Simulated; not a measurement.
Single-point calculation, with input and output: PtAs3

- system: PtAs3 (P6/mmm, 4 atoms in the cell)
- method: DFT, PBE, plane waves, PAW, no spin polarisation

The structure was made by swapping elements on the sites of another compound; it need not be a known phase. Figures and captions count atoms from 1; the log counts them from 0 in places.

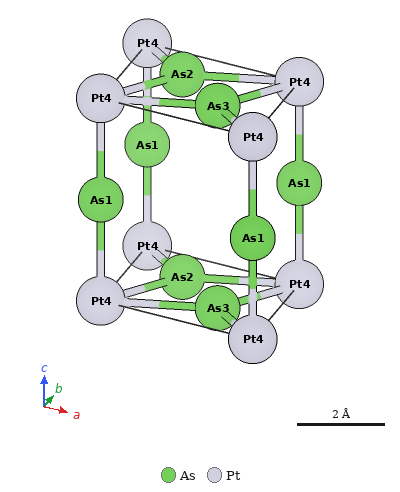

Fig. 1: The input geometry (ball-and-stick view of the cell of the calculation, seen slightly off an axis; atoms are numbered from 1 in the order of the input).

## Results in brief

| quantity | value |
| --- | --- |
| outcome | converged |
| space group (tolerance 0.01 Å) | P6/mmm (191) |
| electrons treated | 63 |
| free energy | −27088.9674 eV |
| Fermi energy | 9.860 eV |
| gap on the k-point mesh | none (metallic) |
| pressure | −0.01 GPa |
| largest force (length of the vector) | under 0.001 eV/Å |
| hardware | 1 thread of Arm Neoverse V2, 128 GiB of memory available, shared host |
| wall time | 21 s |
| peak memory | 0.55 GiB |

## Notes

Settings chosen away from the usual ones: scf.algorithm set to density_mixing. Spin–orbit coupling is left out, which matters for Pt.

## The input
```yaml
crystal:
  lattice:
    - [4.7938242427, 0.0, 0.0]
    - [-2.3969121214, 4.1515735755, 0.0]
    - [0.0, 0.0, 4.8597374958]
  atoms:
    - { symbol: As, position: [0.0, 0.0, 0.5] }
    - { symbol: As, position: [0.3333333333, 0.6666666667, 0.0] }
    - { symbol: As, position: [0.6666666667, 0.3333333333, 0.0] }
    - { symbol: Pt, position: [0.0, 0.0, 0.0] }
basis:
  ecutwfc: 420
kpoints:
  mp_grid: { grid: [12, 12, 10] }
hamiltonian:
  xc: pbe
scf:
  occupations: { method: gaussian, width: 0.1 }
  algorithm: density_mixing
output:
  forces: true
  eigenvalues: true
  stress: true
```

Launched with:
```bash
dft run input.yaml --threads 1 --pin off --max-ram 2560MiB --backend cpu --events-out ev --progress --plain --runs-dir out
```

## Log
```
Engine: dft, aarch64-unknown-linux-gnu
Pseudopotentials: kind: paw
Pseudopotential: As, paw, valence charge 15, recommended cutoff 420 eV (normal), As.paw
Pseudopotential: Pt, paw, valence charge 18, recommended cutoff 420 eV (normal), Pt.paw
Functional definition: PBE
  parameter kappa = 0.804
  parameter beta = 0.06672455060314922
  exchange = pbe_x(kappa = kappa, mu = beta*pi^2/3)
  correlation = pbe_c(beta = beta)
Crystal: 4 atoms, lattice volume = 96.718 Å³
Basis set: ecut = 420 eV, 1865 PW (Γ), exchange–correlation on 72×72×72 points (8 copies of the dense FFT grid, shifted against one another)
Bands: 38, of which v1, the nominal top of the filled ones, is band 32 counted from 1 (31 counted from 0)
Symmetry: 24 space group operations
Space group: P6/mmm (ITA 191), of the structure as read, at distance tolerance 4.6e-5 Å
k-points: 114 of 1440
Non-local potential: As, projectors of the file, l = 0: 2, l = 1: 2, l = 2: 3, l = 3: 1
Non-local potential: Pt, projectors of the file, l = 0: 3, l = 1: 2, l = 2: 2, l = 3: 1
PAW form: soft (Blöchl's): semilocal exchange-correlation on the pseudo side does not see the compensation charge
PAW one-centre angular grid: As, 590 points (default); XC on 64 Gauss nodes
PAW one-centre angular grid: Pt, 590 points (default); XC on 64 Gauss nodes
Initial density: superposition of atomic densities (neutral atoms: chi_scale 0, normalization atom), corrected by the library's trained network
Initial wavefunctions: pseudopotential atomic-orbital guess
Functional: x = pbe(κ = 0.804, μ = 0.2195149727645171), c = pbe(β = 0.06672455060314922)
SCF iter   1: F=—  HF=-27089.013647 eV  |F-HF|=—  |Δ(HF+E_count)|=         —  Δρ=1.18e-2  dr2=3.10e-1  ethr=1.77e-3  ⟨swp⟩=5.4  Hψ=15508  notcnv=0
preconditioner: auto → LDOS  [metal: Δε(μ)=0.014 eV  Ē_g=8.064 eV  σ=0.100 eV  W_gap=0.08  n_scr=20 (ndim 8)  ℏωp=18.9 eV  f_vac=0.107  D(μ)=4.35/eV (n_scr^D=28)  β→1.0]
SCF iter   2: F=—  HF=-27088.968981 eV  |F-HF|=—  |Δ(HF+E_count)|=   4.47e-2  Δρ=4.05e-3  dr2=1.35e-2  ethr=4.92e-4  ⟨swp⟩=2.0  Hψ=5723  notcnv=0  defer=131
SCF iter   3: F=—  HF=-27088.968003 eV  |F-HF|=—  |Δ(HF+E_count)|=   9.78e-4  Δρ=1.56e-3  dr2=1.64e-3  ethr=2.15e-5  ⟨swp⟩=2.0  Hψ=7705  notcnv=0  defer=131
SCF iter   4: F=—  HF=-27088.967416 eV  |F-HF|=—  |Δ(HF+E_count)|=   5.87e-4  Δρ=2.01e-4  dr2=5.01e-5  ethr=2.60e-6  ⟨swp⟩=2.0  Hψ=7671  notcnv=0  defer=131
SCF iter   5: F=—  HF=-27088.967428 eV  |F-HF|=—  |Δ(HF+E_count)|=   1.20e-5  Δρ=8.99e-5  dr2=1.60e-5  ethr=7.95e-8  ⟨swp⟩=2.0  Hψ=7350  notcnv=0  defer=131
SCF iter   6: F=—  HF=-27088.967427 eV  |F-HF|=—  |Δ(HF+E_count)|=   7.95e-7  Δρ=4.00e-5  dr2=2.23e-6  ethr=2.54e-8  ⟨swp⟩=2.0  Hψ=6179  notcnv=0  defer=131
SCF iter   7: F=-27088.967427 eV  HF=-27088.967427 eV  |F-HF|=1.57e-8  |Δ(HF+E_count)|=   5.42e-7  Δρ=7.47e-6  dr2=8.69e-8  ethr=1.59e-10  ⟨swp⟩=6.9  Hψ=19262  notcnv=0
SCF 1 converged in 7 iterations: F = -27088.967427 eV  dr2 = 8.69e-8
  greatest PAW one-centre occupation: 1.000 electrons in one spin orbital (limit 2), on the Pt atom at site 3 (counted from 0), in its partial waves of l = 0
```

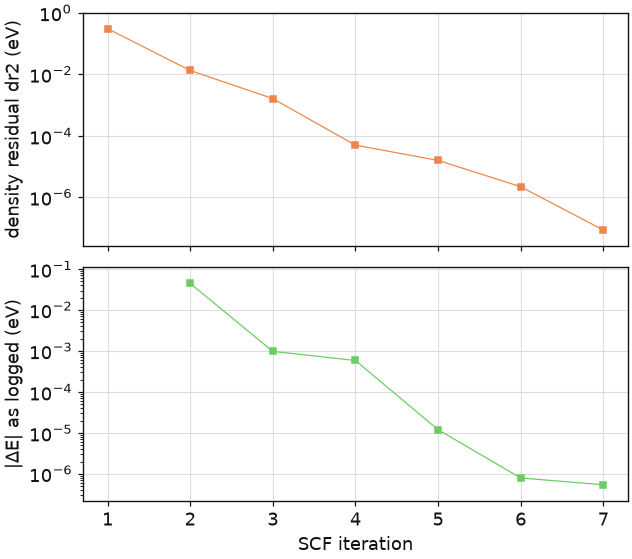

Fig. 2: Convergence of the self-consistent field: density residual dr2 and size of the energy change against the SCF iteration. The residual falls at every step.

```
SCF converged after 7 iterations
Free energy (F): -27088.967427 eV
Harris-Foulkes:  -27088.967427 eV  (|F-HF|=1.57e-8)
Internal energy: -27088.942800 eV  (E = F + TS)
E sigma→0 (E₀):  -27088.955114 eV
Entropy (-TS):   -0.024627 eV (-6.157 meV/atom)
Fermi energy:    9.860079 eV
--- Per-component energies (eV) ---
  E_band       = -1113.655049
  E_kinetic    = 941.636785
  E_local      = -8481.048413  (includes V_loc(G=0)·N_el)
  E_nonlocal   = -1812.494768
  E_hartree    = 4181.862125
  E_xc         = -496.707300
  E_vxc        = -536.630621  (∫ρ·V_xc dr)
  E_paw        = -14957.253883  (= ΣΔE_a)
  E_vpaw       = 411.140844  (= ΣTr[D̂ρ^β])
  E_aug_tail   = 0.000212  (compensation charges beyond the density's cutoff)
  E_ewald      = -6464.937557
  E_smearing   = -0.024627  (= −TS)
  E_closure    = 0.000000  (closes the sum)
  Σ components = -27088.967427   (vs F -27088.967427, Δ=0.00e0)
--- Forces (eV/Å), atoms counted from 1 ---
  atom   1  As     0.00000000     0.00000000     0.00000000
  atom   2  As     0.00000000     0.00000000     0.00000000
  atom   3  As    -0.00000000    -0.00000000     0.00000000
  atom   4  Pt     0.00000000     0.00000000     0.00000000
  max |Σ_I F_I| component: 4.63e-18 eV/Å
--- Stress (GPa, compression-positive) ---
       -0.000140      -0.000000       0.000000
       -0.000000      -0.000140       0.000000
        0.000000       0.000000      -0.037413
  P = ⅓ Tr σ = -0.0126 GPa (-0.126 kbar)
--- Band table (eV; the first three rows and the last of 114) ---
  k-point 0: bands = ["-89.1148", "-43.3892", "-43.3603", "-43.3603", "-26.4624", "-26.4624", "-26.4372", "-26.4372", "-26.3745", "-26.3745", "-26.3613", "-26.3592", "-26.3592", "-26.3286", "-26.3213", "-26.3213", "-26.2790", "-26.2698", "-26.2698", "-3.7187", "-1.1581", "1.7663", "3.8902", "3.8902", "5.8393", "6.2019", "6.2019", "7.7687", "7.7687", "7.7849", "9.8595", "9.8595", "10.0302", "11.2359", "11.2706", "11.2706", "11.3788", "14.7437"]
  k-point 1: bands = ["-89.1148", "-43.3894", "-43.3603", "-43.3603", "-26.4624", "-26.4624", "-26.4372", "-26.4372", "-26.3745", "-26.3745", "-26.3613", "-26.3592", "-26.3592", "-26.3286", "-26.3213", "-26.3213", "-26.2781", "-26.2697", "-26.2697", "-3.6926", "-1.1391", "1.7703", "3.8933", "3.8933", "5.5309", "6.1173", "6.1173", "7.8236", "7.9010", "7.9010", "9.8385", "9.8642", "9.8642", "11.2324", "11.2324", "11.3224", "11.6585", "15.1299"]
  k-point 2: bands = ["-89.1148", "-43.3899", "-43.3603", "-43.3603", "-26.4624", "-26.4624", "-26.4372", "-26.4372", "-26.3745", "-26.3745", "-26.3613", "-26.3592", "-26.3592", "-26.3285", "-26.3213", "-26.3213", "-26.2758", "-26.2696", "-26.2696", "-3.6228", "-1.0858", "1.7810", "3.9015", "3.9015", "4.8803", "5.9371", "5.9371", "7.7615", "8.2165", "8.2165", "9.6009", "9.8767", "9.8767", "11.1214", "11.1214", "11.1814", "12.6259", "16.1539"]
  k-point 113: bands = ["-89.1148", "-43.3913", "-43.3605", "-43.3605", "-26.4808", "-26.4530", "-26.4530", "-26.4194", "-26.3762", "-26.3669", "-26.3669", "-26.3574", "-26.3417", "-26.3417", "-26.3213", "-26.3213", "-26.2699", "-26.2693", "-26.2693", "-1.4116", "-1.4116", "-0.6746", "2.5176", "3.9504", "4.9140", "4.9140", "5.9240", "5.9240", "8.7318", "8.7318", "10.2564", "10.2564", "10.9495", "11.1657", "11.1657", "14.0188", "15.4316", "17.9527"]
```

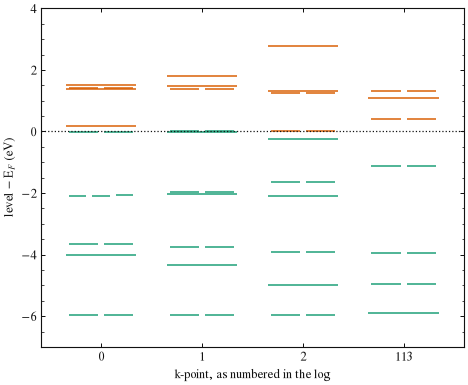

Fig. 3: Kohn–Sham levels near the Fermi level (dotted) at the few k-points that the log prints; levels within 0.02 eV of each other stand side by side. The system is metallic on the full mesh.
